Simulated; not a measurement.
HfH2OCl3F: several calculations on one system

**1. Relaxation**

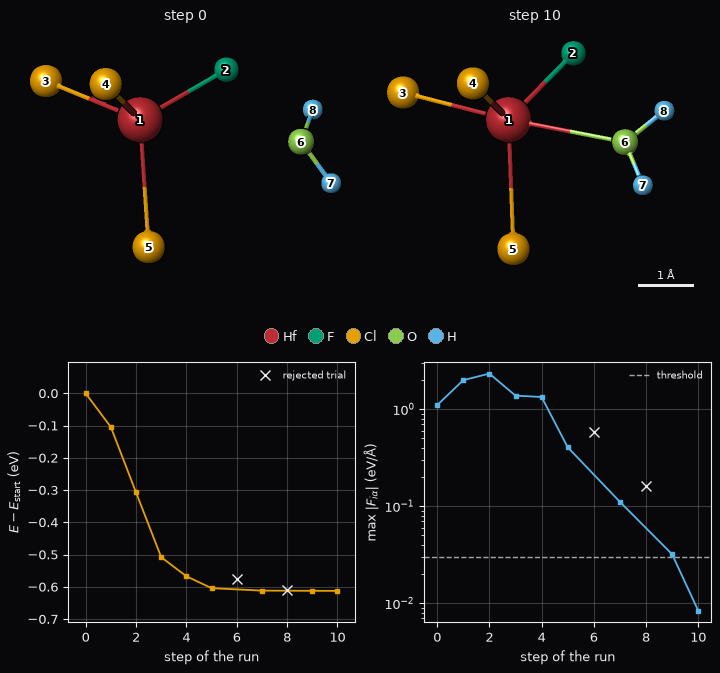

First and last geometry of a relaxation of HfH$_{2}$OCl$_{3}$F, with the history of the run. A ball-and-stick model, seen at a tilt.

The run was meant to prepare an end point of a later path (reaction) calculation, from a guessed geometry; whether the relaxed structure still is that end point isn't judged here.

Theory: RHF/def2-SVP.

Input
```yaml
crystal:
  periodic: [false, false, false]
  atoms:
    - { symbol: Hf, position_ang: [0.230013, 0.06636, -0.266092] }
    - { symbol: F, position_ang: [0.022091, -0.029664, 1.67019] }
    - { symbol: Cl, position_ang: [2.559279, 0.032599, -0.612991] }
    - { symbol: Cl, position_ang: [-0.547756, 2.088257, -1.199858] }
    - { symbol: Cl, position_ang: [-0.62699, -1.853387, -1.345578] }
    - { symbol: O, position_ang: [-2.666388, -0.034515, 1.215546] }
    - { symbol: H, position_ang: [-3.257612, -0.773102, 1.239451] }
    - { symbol: H, position_ang: [-2.078636, -0.126248, 1.98253] }
basis:
  gaussian: { orbitals: def2-SVP }
hamiltonian:
  xc: hf
relax:
  f_tol: 0.03
  max_steps: 50
output:
  orbitals: {}
```

Launched with:
```bash
dft run input.yaml --threads 2 --pin off --max-ram 3072MiB --backend cpu --events-out ev --progress --plain --runs-dir out
```

### Read the history and describe the run.

It converged. H7 moves most after the best rigid fit: 0.70 Å. Largest moves by element: H 0.70 Å, O 0.60 Å, Hf 0.36 Å, F 0.35 Å, Cl 0.34 Å. Near-neighbour distances that change, for instance: Hf1–O6 3.255 → 2.347 Å, Hf1–H7 3.890 → 3.028 Å, Hf1–H8 3.229 → 2.943 Å, Hf1–Cl5 2.363 → 2.402 Å. New bonds form, among them: Hf1–O6 (3.25 → 2.35 Å). Bond angles that change, for instance: F2–Hf1–Cl5 112.0° → 123.0°, F2–Hf1–Cl3 104.5° → 97.3°, Cl3–Hf1–Cl5 106.2° → 99.6°. After 8 accepted moves (10 points after the start) the energy has fallen by 0.612 eV. The largest force component goes from 1.1 to 0.0084 eV/Å. The line search rejected the trial steps at points 6, 8 of the run, counted from 0.

```
step  E − E(0), eV  largest force component, eV/Å      note
   0        0.0000                         1.1026          
   1       -0.1045                         1.9918          
   2       -0.3072                         2.3267          
   3       -0.5080                         1.3792          
   4       -0.5672                         1.3354          
   5       -0.6040                         0.4052          
   6       -0.5742                         0.5855  rejected
   7       -0.6116                         0.1111          
   8       -0.6108                         0.1608  rejected
   9       -0.6123                         0.0320          
  10       -0.6124                         0.0084
```

Limits of the set-up: Hartree-Fock leaves out electron correlation.

**2. Relaxation**

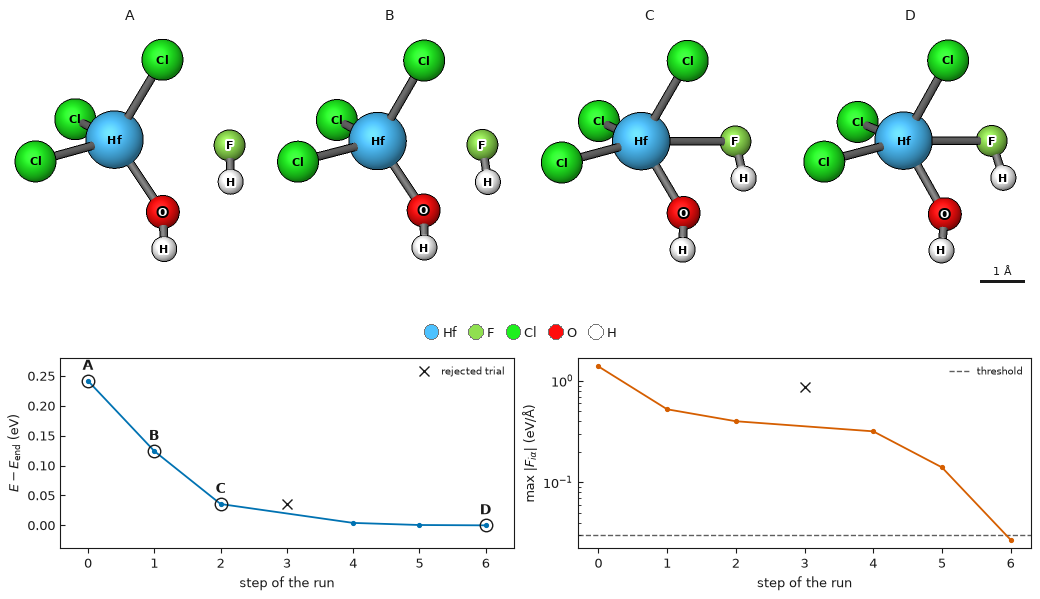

Frames of a relaxation of HfH₂OCl₃F, marked on the history of the run. The picture is a ball-and-stick view, seen at a tilt.

The run was meant to prepare an end point of a later path (reaction) calculation, from a guessed geometry; whether the relaxed structure still is that end point isn't judged here.

Theory: RHF/def2-SVP. Settings: no spin polarisation; force threshold 0.03 eV/Å; at most 50 steps.

### What happens along the run?

The atom that moves furthest after the best rigid fit is the F atom (0.49 Å). Largest moves by element: F 0.49 Å, Hf 0.25 Å, Cl 0.24 Å, H 0.22 Å, O 0.07 Å. Among the contacts that change: F–Hf 3.173 → 2.439 Å, H–Hf 3.170 → 2.715 Å, Hf–O 2.012 → 1.957 Å, Cl–Hf 2.366 → 2.383 Å. New bonds form, among them: F–Hf (3.17 → 2.44 Å). Among the angles between lasting bonds that change: Cl–Hf–O 104.4° → 99.1°, Cl–Hf–Cl 106.5° → 102.6°, Cl–Hf–Cl 113.3° → 116.8°. The energy falls by 0.242 eV in 5 accepted moves (6 points after the start). Largest force component: 1.4 eV/Å at the start, 0.027 eV/Å at the end. The line search rejected the trial step at point 3 of the run, counted from 0. From step 0 to 1: the F atom moves most (0.20 Å), energy −0.118 eV. From step 1 to 2: the F atom moves most (0.19 Å), energy −0.089 eV. From step 2 to 6: the F atom moves most (0.11 Å), energy −0.036 eV.

Limits of the set-up: the start holds two separate molecules, 2.2 Å apart at their closest, whose relative position is a soft coordinate and is computed without a dispersion correction; Hartree-Fock leaves out electron correlation.

**3. Path**

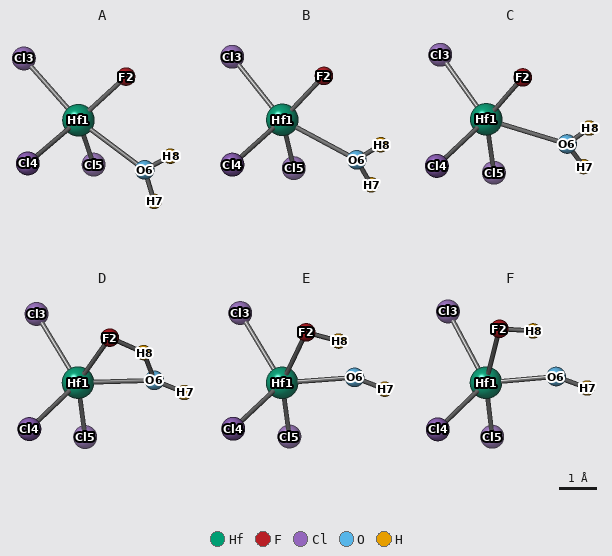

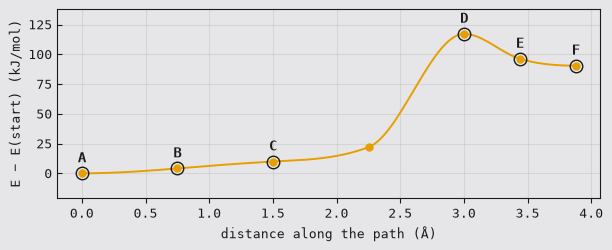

A nudged-elastic-band calculation for HfH2OCl3F. Images are numbered from 0 (start) to 6 (end). Frames A to F are images 0, 1, 2, 4, 5, 6. The picture is a ball-and-stick view, seen from a free direction.

These are results of RHF/def2-SVP, not measurements. Run with 5 movable images; climbing image; force threshold 0.05 eV/Å; iteration limit 60; starting path through a guess of the saddle point.

### What happens along the path, and what is the barrier?

Forward barrier 117.2 kJ/mol, backward barrier 26.7 kJ/mol, with image 4 at the top; the reaction energy is +90.4 kJ/mol. A hydrogen atom shifts from one atom to another. Breaking: O6–H8 (0.95 → 1.23 at the top → 2.04 Å). Forming: F2–H8 (2.50 → 1.10 at the top → 0.92 Å). The band is converged. At the top, the vibrational analysis gives one imaginary mode (1149i cm⁻¹), as a transition state must have.

Limits of the set-up: Hartree-Fock leaves out electron correlation.

Cost: 9.2 min on 2 threads of Arm Neoverse N1, on a shared host, peak memory 0.33 GiB.
